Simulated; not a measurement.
# 1T-PtSSe bilayer (like faces together) in a perpendicular field

Wanted: the out-of-plane response of the 1T-PtSSe bilayer (like faces together). A positive field points along +c.

Method: plane-wave DFT, PBE-D3(BJ), built-in PAW.

## Step 1: Starting point

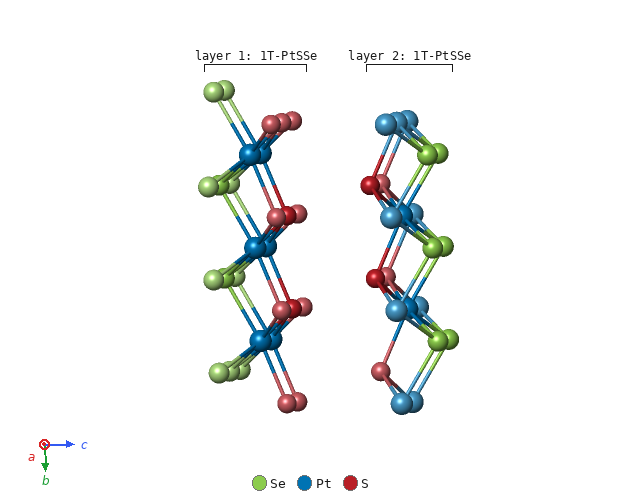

Start, viewed from the side, with the c axis across the page; selenium green, platinum blue, sulfur red. 1×2×1 cells are drawn. Some periodic images of atoms are drawn too.

The cell holds 6 atoms: 2 Se, 2 Pt and 2 S. Cell: a = 3.660 Å, b = 3.660 Å, c = 45.445 Å, α = 90.0°, β = 90.0°, γ = 120.0°. Regions: layer 1: 1T-PtSSe, 3 atoms (1 Se, 1 Pt and 1 S); layer 2: 1T-PtSSe, 3 atoms (1 Se, 1 Pt and 1 S). Vacuum lies along c.

## Step 2: Relaxation

The starting cell is a guess, so the in-plane lattice and the atoms are relaxed first, with the slab cut off from its images along the normal.

The input, input.yaml:

```yaml
crystal:
  lattice:
    - [3.66, 0.0, 0.0]
    - [-1.83, 3.1696529779, 0.0]
    - [0.0, 0.0, 45.4448152924]
  atoms:
    - { symbol: Se, position: [0.6666666667, 0.3333333333, 0.4202899688] }
    - { symbol: Pt, position: [0.0, 0.0, 0.4473113231] }
    - { symbol: S, position: [0.3333333333, 0.6666666667, 0.4669929344] }
    - { symbol: Se, position: [0.0, 0.0, 0.5797100312] }
    - { symbol: Pt, position: [0.3333333333, 0.6666666667, 0.5526886769] }
    - { symbol: S, position: [0.6666666667, 0.3333333333, 0.5330070656] }
  periodic: [true, true, false]
kpoints:
  mp_grid: { grid: [12, 12, 1] }
hamiltonian:
  xc: pbe
  dispersion: d3bj
scf:
  occupations: { method: fermi_dirac, width: 0.05 }
  convergence: { dr2_threshold: 1.0e-09 }
relax:
  f_tol: 0.004
  max_steps: 90
  cell: {}
output:
  write_potential: true
  write_density: true
  volumetric_format: npy
```

On the command line:

```sh
> dft run input.yaml --threads 4 --pin off --max-ram 6144MiB --backend cpu --events-out ev --progress --plain --runs-dir out
```

Numbers of over 12 decimals in the logs are rounded to 6 here.

What it wrote:

```text
Warning: relax.cell: scf.convergence.dr2_threshold = 1e-9 eV is looser than the 2.01759575945e-10 eV advised for a relaxation that steers and ends on the stress (1e-10 eV for each atom of the cell: 6, times the square of relax.cell.stress_2d_tol = 0.05 N/m over 17.2 Å (the atoms' height at the walk's start and 5 Å past either face), 2.899e-2 GPa, over a crystal's default 0.05). What an SCF threshold leaves in a stress goes as its square root, and in the free energy as the threshold itself, and one threshold admits the most on a small cell: [figures from the program's tests cut] Set scf.convergence.dr2_threshold to 2.01759575945e-10 eV or tighter. [rest of the remark cut]
Engine: dft, x86_64-unknown-linux-gnu
Pseudopotentials: kind: paw
Pseudopotential: Se, paw, valence charge 16, recommended cutoff 420 eV (normal), Se.paw
Pseudopotential: Pt, paw, valence charge 18, recommended cutoff 420 eV (normal), Pt.paw
Pseudopotential: S, paw, valence charge 6, recommended cutoff 420 eV (normal), S.paw
Functional definition: PBE
  parameter kappa = 0.804
  parameter beta = 0.066725
  exchange = pbe_x(kappa = kappa, mu = beta*pi^2/3)
  correlation = pbe_c(beta = beta)
Crystal: 6 atoms, lattice volume = 527.202 Å³
Basis set: ecut = 420 eV, 10219 PW (Γ), exchange–correlation on 50×50×640 points (8 copies of the dense FFT grid, shifted against one another)
Bands: 48, of which v1, the nominal top of the filled ones, is band 40 counted from 1 (39 counted from 0)
Symmetry: 6 space group operations
Space group: P3m1 (ITA 156), of the structure as read, at distance tolerance 8.1e-5 Å
k-points: 19 of 144 (time reversal used)
Non-local potential: Se, projectors of the file, l = 0: 2, l = 1: 2, l = 2: 3, l = 3: 1
Non-local potential: Pt, projectors of the file, l = 0: 3, l = 1: 2, l = 2: 2, l = 3: 1
Non-local potential: S, projectors of the file, l = 0: 2, l = 1: 2, l = 2: 2
PAW form: soft (Blöchl's): semilocal exchange-correlation on the pseudo side does not see the compensation charge
PAW one-centre angular grid: Se, 590 points (default); XC on 64 Gauss nodes
PAW one-centre angular grid: Pt, 590 points (default); XC on 64 Gauss nodes
PAW one-centre angular grid: S, 110 points (default); XC on 64 Gauss nodes
Initial density: superposition of atomic densities (neutral atoms: chi_scale 0, normalization atom), corrected by the library's trained network
Initial wavefunctions: pseudopotential atomic-orbital guess
Functional: x = pbe(κ = 0.804, μ = 0.219515), c = pbe(β = 0.066725)
SCF iter   1: F=—  HF=-37791.353774 eV  |F-HF|=—  |Δ(HF+E_count)|=         —  Δρ=2.28e-3  dr2=5.22e-2  ethr=1.77e-3  ⟨swp⟩=17.2  Hψ=6227  notcnv=0
preconditioner: auto → Resta (q_TF=auto, 1.993 Å⁻¹)  ε∞=2.2  [insulator: Δε(μ)=0.779 eV  Ē_g=9.713 eV  σ=0.050 eV  W_gap=1.00  n_scr=46 (ndim 8)  ℏωp=10.7 eV  f_vac=0.760  D(μ)=0.00/eV (n_scr^D=0)  ε∞_Penn≈2.2  vacuum switching on, ρ_ref=6.8e-3 e/Å³]
SCF iter   2: F=—  HF=-37791.350452 eV  |F-HF|=—  |Δ(HF+E_count)|=   3.32e-3  Δρ=1.36e-3  dr2=3.39e-2  ethr=6.52e-5  ⟨swp⟩=3.6  Hψ=2255  notcnv=0  defer=37
SCF iter   3: F=—  HF=-37791.348439 eV  |F-HF|=—  |Δ(HF+E_count)|=   2.01e-3  Δρ=7.89e-4  dr2=1.35e-2  ethr=4.23e-5  ⟨swp⟩=2.9  Hψ=1486  notcnv=0  defer=37
SCF iter   4: F=—  HF=-37791.347480 eV  |F-HF|=—  |Δ(HF+E_count)|=   9.59e-4  Δρ=3.80e-4  dr2=2.10e-3  ethr=1.69e-5  ⟨swp⟩=2.4  Hψ=1251  notcnv=0  defer=37
SCF iter   5: F=—  HF=-37791.347494 eV  |F-HF|=—  |Δ(HF+E_count)|=   1.44e-5  Δρ=1.55e-4  dr2=5.74e-4  ethr=2.62e-6  ⟨swp⟩=3.2  Hψ=1576  notcnv=0  defer=37
SCF iter   6: F=—  HF=-37791.347483 eV  |F-HF|=—  |Δ(HF+E_count)|=   1.15e-5  Δρ=5.52e-5  dr2=2.35e-5  ethr=7.17e-7  ⟨swp⟩=2.6  Hψ=1357  notcnv=0  defer=37
SCF iter   7: F=—  HF=-37791.347431 eV  |F-HF|=—  |Δ(HF+E_count)|=   5.14e-5  Δρ=2.81e-5  dr2=3.25e-6  ethr=2.94e-8  ⟨swp⟩=3.2  Hψ=1780  notcnv=0  defer=37
SCF iter   8: F=—  HF=-37791.347552 eV  |F-HF|=—  |Δ(HF+E_count)|=   1.20e-4  Δρ=1.07e-5  dr2=1.39e-6  ethr=4.06e-9  ⟨swp⟩=3.0  Hψ=1878  notcnv=0  defer=37
SCF iter   9: F=—  HF=-37791.347552 eV  |F-HF|=—  |Δ(HF+E_count)|=   1.79e-7  Δρ=4.08e-6  dr2=1.69e-7  ethr=1.74e-9  ⟨swp⟩=3.6  Hψ=1934  notcnv=0  defer=37
SCF iter  10: F=—  HF=-37791.347552 eV  |F-HF|=—  |Δ(HF+E_count)|=   2.34e-8  Δρ=3.47e-6  dr2=1.02e-7  ethr=2.11e-10  ⟨swp⟩=2.9  Hψ=1836  notcnv=0  defer=37
SCF iter  11: F=—  HF=-37791.347552 eV  |F-HF|=—  |Δ(HF+E_count)|=   2.26e-9  Δρ=6.85e-7  dr2=3.54e-9  ethr=1.27e-10  ⟨swp⟩=2.8  Hψ=1490  notcnv=0  defer=37
SCF iter  12: F=-37791.347552 eV  HF=-37791.347552 eV  |F-HF|=2.15e-9  |Δ(HF+E_count)|=   5.76e-9  Δρ=2.72e-7  dr2=4.66e-10  ethr=1.25e-12  ⟨swp⟩=12.3  Hψ=7305  notcnv=0
SCF 1 converged in 12 iterations: F = -37791.347552 eV  dr2 = 4.66e-10
  greatest PAW one-centre occupation: 1.000 electrons in one spin orbital (limit 2), on the Pt atom at site 1 (counted from 0), in its partial waves of l = 0
relax step   1: F+E_penalty+E_count = -37791.34755155 eV  Δ(F+E_penalty+E_count) = +0.000e0 eV  max|allowed force component| = 3.617e0 eV/Å  Δτ_max = 0.0000 Å  P = +15.493 N/m  Ω = 527.202 Å³  fix = [c, alpha, beta]  reactions: c +0.000 N/m  (12 SCF iters, accepted)
Crystal: 6 atoms, lattice volume = 531.318 Å³
Basis set: ecut = 420 eV, 10351 PW (Γ), exchange–correlation on 50×50×640 points (8 copies of the dense FFT grid, shifted against one another)
Initial density: handed on by an earlier stage of this run
Initial wavefunctions: those handed on with the density
iter 1 solved again at ethr=2.86e-4 eV; its pass at ethr=3.10e-3 eV (dr2=2.29e-1 eV) is discarded
SCF iter   1: F=—  HF=-37792.553083 eV  |F-HF|=—  |Δ(HF+E_count)|=         —  Δρ=7.47e-3  dr2=2.31e-1  ethr=2.86e-4  ⟨swp⟩=2.7  Hψ=5791  notcnv=0
preconditioner: auto → Resta (q_TF=auto, 1.990 Å⁻¹)  ε∞=2.4  [insulator: Δε(μ)=0.477 eV  Ē_g=9.077 eV  σ=0.050 eV  W_gap=0.98  n_scr=46 (ndim 8)  ℏωp=10.7 eV  f_vac=0.755  D(μ)=0.03/eV (n_scr^D=0)  ε∞_Penn≈2.4  vacuum switching on, ρ_ref=6.0e-3 e/Å³]
SCF iter   2: F=—  HF=-37792.544184 eV  |F-HF|=—  |Δ(HF+E_count)|=   8.90e-3  Δρ=4.60e-3  dr2=3.09e-1  ethr=2.86e-4  ⟨swp⟩=4.5  Hψ=1724  notcnv=0  defer=1
SCF iter   3: F=—  HF=-37792.520248 eV  |F-HF|=—  |Δ(HF+E_count)|=   2.39e-2  Δρ=3.03e-3  dr2=6.71e-2  ethr=2.86e-4  ⟨swp⟩=4.1  Hψ=1507  notcnv=0  defer=17
SCF iter   4: F=—  HF=-37792.516894 eV  |F-HF|=—  |Δ(HF+E_count)|=   3.35e-3  Δρ=1.48e-3  dr2=1.22e-2  ethr=8.39e-5  ⟨swp⟩=2.2  Hψ=1417  notcnv=0  defer=24
SCF iter   5: F=—  HF=-37792.515853 eV  |F-HF|=—  |Δ(HF+E_count)|=   1.04e-3  Δρ=5.28e-4  dr2=1.31e-3  ethr=1.53e-5  ⟨swp⟩=2.6  Hψ=1603  notcnv=0  defer=25
[...]
SCF iter  11: F=—  HF=-37792.565115 eV  |F-HF|=—  |Δ(HF+E_count)|=   8.48e-9  Δρ=1.54e-6  dr2=2.35e-8  ethr=1.85e-10  ⟨swp⟩=2.7  Hψ=1422  notcnv=0  defer=2
SCF iter  12: F=—  HF=-37792.565115 eV  |F-HF|=—  |Δ(HF+E_count)|=   3.19e-9  Δρ=8.22e-7  dr2=7.60e-9  ethr=2.94e-11  ⟨swp⟩=3.0  Hψ=1542  notcnv=0  defer=2
SCF iter  13: F=-37792.565115 eV  HF=-37792.565115 eV  |F-HF|=2.69e-10  |Δ(HF+E_count)|=   1.17e-9  Δρ=3.43e-7  dr2=4.91e-10  ethr=1.25e-12  ⟨swp⟩=9.5  Hψ=7111  notcnv=0
SCF 3 converged in 13 iterations: F = -37792.565115 eV  dr2 = 4.91e-10
relax step   3: F+E_penalty+E_count = -37792.56511508 eV  Δ(F+E_penalty+E_count) = -4.917e-2 eV  max|allowed force component| = 5.898e-2 eV/Å  Δτ_max = 0.0721 Å  P = -0.302 N/m  Ω = 518.881 Å³  energy of the carried Pulay correction = +4.398e-4 eV  fix = [c, alpha, beta]  reactions: c -0.000 N/m  (13 SCF iters, accepted)
[...]
relax step   4: F+E_penalty+E_count = -37792.56551825 eV  Δ(F+E_penalty+E_count) = -4.032e-4 eV  max|allowed force component| = 3.208e-2 eV/Å  Δτ_max = 0.0552 Å  P = -0.242 N/m  Ω = 518.406 Å³  energy of the carried Pulay correction = +4.651e-4 eV  fix = [c, alpha, beta]  reactions: c -0.000 N/m  (13 SCF iters, accepted)
[...]
relax step   5: F+E_penalty+E_count = -37792.56597595 eV  Δ(F+E_penalty+E_count) = -4.577e-4 eV  max|allowed force component| = 7.964e-2 eV/Å  Δτ_max = 0.0312 Å  P = +0.329 N/m  Ω = 517.850 Å³  energy of the carried Pulay correction = +4.948e-4 eV  fix = [c, alpha, beta]  reactions: c +0.000 N/m  (11 SCF iters, accepted)
[...]
relax step   6: F+E_penalty+E_count = -37792.56651703 eV  Δ(F+E_penalty+E_count) = -5.411e-4 eV  max|allowed force component| = 8.840e-3 eV/Å  Δτ_max = 0.0042 Å  P = -0.003 N/m  Ω = 518.290 Å³  energy of the carried Pulay correction = +4.713e-4 eV  fix = [c, alpha, beta]  reactions: c -0.000 N/m  (10 SCF iters, accepted)
[...]
relax step   7: F+E_penalty+E_count = -37792.56652520 eV  Δ(F+E_penalty+E_count) = -8.171e-6 eV  max|allowed force component| = 2.125e-4 eV/Å  Δτ_max = 0.0011 Å  P = +0.002 N/m  Ω = 518.237 Å³  energy of the carried Pulay correction = +4.741e-4 eV  fix = [c, alpha, beta]  reactions: c +0.000 N/m  (9 SCF iters, accepted)
Initial wavefunctions: pseudopotential atomic-orbital guess (no wavefunctions were taken with the density)
iter 1 solved again at ethr=5.13e-7 eV; its pass at ethr=3.10e-3 eV (dr2=4.10e-4 eV) is discarded
SCF iter   1: F=—  HF=-37792.565906 eV  |F-HF|=—  |Δ(HF+E_count)|=         —  Δρ=1.47e-5  dr2=1.91e-7  ethr=5.13e-7  ⟨swp⟩=5.1  Hψ=9056  notcnv=0
eigensolver tolerance schedule: the retry pair's looser diagonalisation over-reported the residual by 2143.30 of it (diagonalisation noise at 0.55 of the residual, at the tolerance the schedule requests for it); recorded, not acted on — ethr = c·dr2/N_el stays at c = 1.0e-1
SCF iter   2: F=—  HF=-37792.566130 eV  |F-HF|=—  |Δ(HF+E_count)|=   2.25e-4  Δρ=7.87e-6  dr2=5.41e-8  ethr=2.39e-10  ⟨swp⟩=5.0  Hψ=3170  notcnv=0
SCF iter   3: F=—  HF=-37792.566130 eV  |F-HF|=—  |Δ(HF+E_count)|=   3.13e-8  Δρ=1.68e-6  dr2=8.42e-8  ethr=6.76e-11  ⟨swp⟩=2.8  Hψ=1814  notcnv=0
SCF iter   4: F=—  HF=-37792.566130 eV  |F-HF|=—  |Δ(HF+E_count)|=   1.84e-9  Δρ=1.40e-6  dr2=1.03e-7  ethr=6.76e-11  ⟨swp⟩=2.8  Hψ=1432  notcnv=0
SCF iter   5: F=—  HF=-37792.566130 eV  |F-HF|=—  |Δ(HF+E_count)|=   5.29e-9  Δρ=6.19e-7  dr2=1.50e-8  ethr=6.76e-11  ⟨swp⟩=2.1  Hψ=1362  notcnv=0
SCF iter   6: F=-37792.566130 eV  HF=-37792.566130 eV  |F-HF|=4.29e-10  |Δ(HF+E_count)|=   1.03e-9  Δρ=2.31e-7  dr2=5.86e-10  ethr=1.25e-12  ⟨swp⟩=14.9  Hψ=7590  notcnv=0
SCF 8 converged in 6 iterations: F = -37792.566130 eV  dr2 = 5.86e-10
relax step   8: F+E_penalty+E_count = -37792.56613010 eV  Δ(F+E_penalty+E_count) = +3.951e-4 eV  max|allowed force component| = 3.009e-4 eV/Å  Δτ_max = 0.0000 Å  P = -0.004 N/m  Ω = 518.237 Å³  fix = [c, alpha, beta]  reactions: c -0.000 N/m  stress off target by 3.58e-3 N/m on what of the cell is left free  SCF on the basis re-selected at this cell (its energy is not comparable with the rows above)  (6 SCF iters)
basis re-selected at this cell: Δ(F+E_penalty+E_count) = +3.951e-4 eV, ΔP = -0.006 N/m vs the last step (what re-selecting the basis moved, of the pressure what is left beyond the Pulay correction that the steps carried, after the strain that the cell walked since its last selection, with what the two solves' SCF thresholds leave and, on support functions, any second-order correction that the steps lacked; it is no m [...]
WARN: The output density's exchange-correlation potential varies sharply where the density is thin. Do not read a vacuum level from v_tot or v_xc, or from such a field of the output density. On a cell that repeats whose density bears no net charge and no dipole along the vacuum's axis use v_es (v_loc + v_h of the components); under efield.dipole_correction with no amplitude use v_es + v_field, which holds any externa [...]
SCF converged after 6 iterations
Free energy (F): -37792.566130 eV
Harris-Foulkes:  -37792.566130 eV  (|F-HF|=4.29e-10)
Internal energy: -37792.565955 eV  (E = F + TS)
E sigma→0 (E₀):  -37792.566042 eV
Entropy (-TS):   -0.000175 eV (-0.029 meV/atom)
Fermi energy:    -4.569977 eV
--- Per-component energies (eV) ---
  E_band       = -2632.892548
  E_kinetic    = 1723.712866
  E_local      = -411152.603486  (includes V_loc(G=0)·N_el)
  E_nonlocal   = -735.682360
  E_hartree    = 204329.266604
  E_xc         = -925.915849
  E_vxc        = -976.573755  (∫ρ·V_xc dr)
  E_paw        = -23931.388438  (= ΣΔE_a)
  E_vpaw       = -150.279601  (= ΣTr[D̂ρ^β])
  E_aug_tail   = -0.000784  (compensation charges beyond the density's cutoff)
  E_ewald      = 192902.189813
  E_disp       = -2.144321  (pairwise vdW)
  E_smearing   = -0.000175  (= −TS)
  E_closure    = 0.000000  (closes the sum)
  Σ components = -37792.566130   (vs F -37792.566130, Δ=0.00e0)
--- Forces (eV/Å), atoms counted from 1 ---
  atom   1  Se    -0.00000000     0.00000000     0.00011872
  atom   2  Pt     0.00000000    -0.00000000    -0.00013347
  atom   3  S      0.00000000    -0.00000000     0.00024707
  atom   4  Se     0.00000000     0.00000000    -0.00013374
  atom   5  Pt     0.00000000    -0.00000000     0.00020208
  atom   6  S      0.00000000    -0.00000000    -0.00030096
  max |Σ_I F_I| component: 2.89e-7 eV/Å
--- 2D stress c σ (N/m, compression-positive) ---
       -0.003582       0.000000      -0.000000
       -0.000000      -0.003582       0.000000
       -0.000000       0.000000      -0.000000
  P = ½ c Tr σ = -0.0036 N/m
--- Band table (eV; the first three rows and the last of 19) ---
  k-point 0: bands = [... 36 lower, -5.8929, -5.6818, -5.6818, -5.2729, -2.6848, -2.6848, -2.4452, -2.4452, ... 4 higher]
  k-point 1: bands = [... 36 lower, -5.8730, -5.7657, -5.6570, -4.9685, -3.1519, -2.8936, -2.8136, -2.5481, ... 4 higher]
  k-point 2: bands = [... 36 lower, -5.9066, -5.8987, -5.6770, -5.0135, -3.8142, -3.5876, -3.0452, -2.7449, ... 4 higher]
  k-point 18: bands = [... 36 lower, -6.6823, -6.6788, -6.3921, -6.2418, -4.1365, -3.9092, -3.5237, -3.1351, ... 4 higher]
  the weakly bound empty levels are not read free of the cell's end (no_gap_told)
--- Relaxed structure (7 steps of the walk, 7 accepted, 1 SCFs on fresh bases) ---
  F+E_penalty+E_count = -37792.56613010 eV   max|allowed force component| = 3.009e-4 eV/Å   (the final SCF, on the basis selected at the relaxed cell)
  cell:  # Å, volume = 518.2371 Å³
    - [3.628748, -2.313143534668769e-18, 0]
    - [-1.814374, 3.142588, 0]
    - [0, 0, 45.4448152924]
  atoms:
    - { symbol: Se, position: [0.666667, 0.333333, 0.415353] }
    - { symbol: Pt, position: [0, 0, 0.445145] }
    - { symbol: S, position: [0.333333, 0.666667, 0.471587] }
    - { symbol: Se, position: [0, 0, 0.584681] }
    - { symbol: Pt, position: [0.333333, 0.666667, 0.554919] }
    - { symbol: S, position: [0.666667, 0.333333, 0.528316] }
```

Wall time 1.7 min (4 threads of Intel Xeon Platinum 8175M at 2.50GHz (Skylake/Cascade Lake), shared host); peak memory 1.2 GiB.

Step by step:

| step | energy less that of the first step (eV) | largest force component (eV/Å) | volume (Å³) |
| --- | --- | --- | --- |
| 1 | 0.0000 | 3.6171 | 527.20 |
| 2 | -1.1684 | 0.5593 | 531.32 |
| 3 | -1.2176 | 0.0590 | 518.88 |
| 4 | -1.2180 | 0.0321 | 518.41 |
| 5 | -1.2184 | 0.0796 | 517.85 |
| 6 | -1.2190 | 0.0088 | 518.29 |
| 7 | -1.2190 | 0.0002 | 518.24 |
| 8* | -1.2186 | 0.0003 | 518.24 |

Relaxation steps marked * repeat the geometry before them on a plane-wave basis chosen anew for their cell, so energy and pressure can jump there.

Forces are held to the 6 operations that the run works with; a distortion that breaks them can't arise in this run.

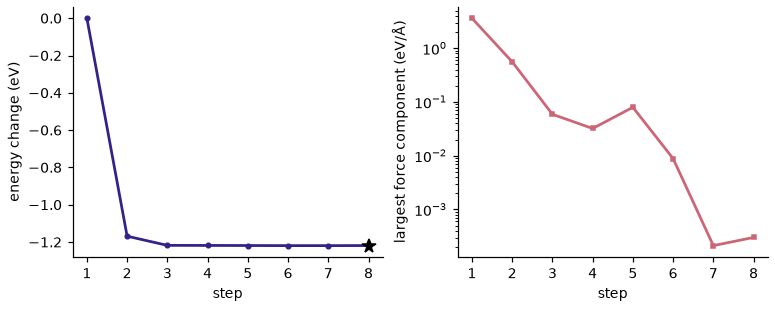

Energy and largest force along the relaxation. Stars mark steps on a basis chosen anew.

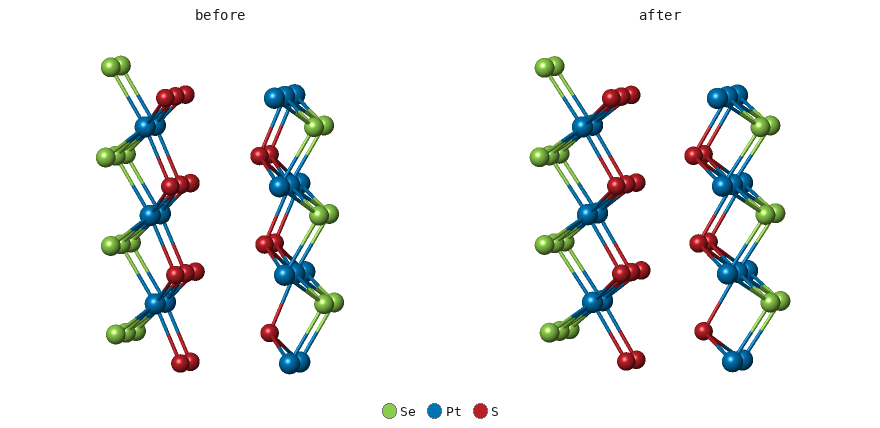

Before and after, at one scale.

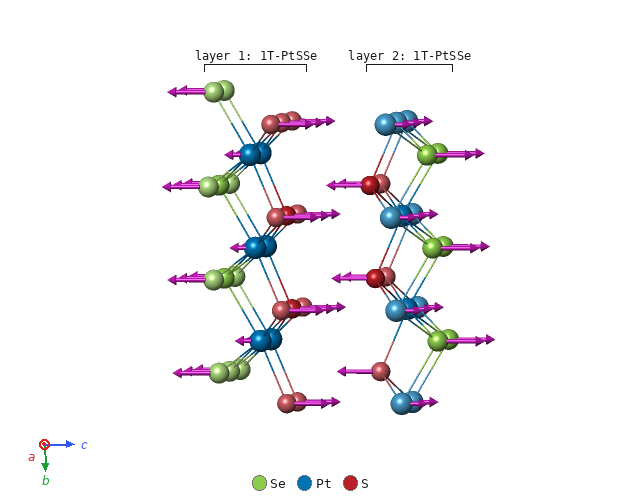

Displacements in the relaxation, exaggerated, measured against the changing cell; the longest in the cell stands for 0.23 Å. 1×2×1 cells are drawn. Some periodic images of atoms are drawn too.

| cell as run | before | after | change |
| --- | --- | --- | --- |
| a (Å) | 3.660 | 3.629 | -0.9 % |
| b (Å) | 3.660 | 3.629 | -0.9 % |

The atoms that moved most (Å, along periodic axes as changes of fractional coordinates times the final cell, across vacuum about the mean position):

| atom | dx | dy | dz | length |
| --- | --- | --- | --- | --- |
| Se4 | 0.000 | 0.000 | 0.226 | 0.226 |
| Se1 | 0.000 | 0.000 | -0.224 | 0.224 |
| S6 | 0.000 | 0.000 | -0.213 | 0.213 |
| S3 | 0.000 | 0.000 | 0.209 | 0.209 |
| Pt5 | 0.000 | 0.000 | 0.101 | 0.101 |
| Pt2 | 0.000 | 0.000 | -0.098 | 0.098 |

Final coordinates:

```cif
data_structure
_symmetry_space_group_name_H-M 'P 1'
_symmetry_Int_Tables_number 1
_cell_length_a 3.6287
_cell_length_b 3.6287
_cell_length_c 45.4448
_cell_angle_alpha 90.000
_cell_angle_beta 90.000
_cell_angle_gamma 120.000
_cell_volume 518.24
loop_
_atom_site_label
_atom_site_type_symbol
_atom_site_fract_x
_atom_site_fract_y
_atom_site_fract_z
_atom_site_occupancy
Se1 Se 0.66667 0.33333 0.41535 1
Pt2 Pt 0.00000 0.00000 0.44514 1
S3 S 0.33333 0.66667 0.47159 1
Se4 Se 0.00000 0.00000 0.58468 1
Pt5 Pt 0.33333 0.66667 0.55492 1
S6 S 0.66667 0.33333 0.52832 1
```

This step gave:

```
energy at zero smearing : -37792.5660 eV
```

The lattice constant a goes from 3.660 to 3.629 Å.

(Part 1 of 3 ends here.)

[Logs are printed without paths, hosts, clocks, repeated set-up lines and the standing remarks that a program may print on its own settings, such as how far it seeks lower states.]

[Hosts, paths, dates, database ids (printed as entryN), source tags and the programs' standing remarks are cut or masked in the printed files.]

[Maps of the electrostatic potential energy from the program leave out the sawtooth potential of an applied field or a dipole correction, so their vacuum need not be flat; planar profiles and work functions include it.]
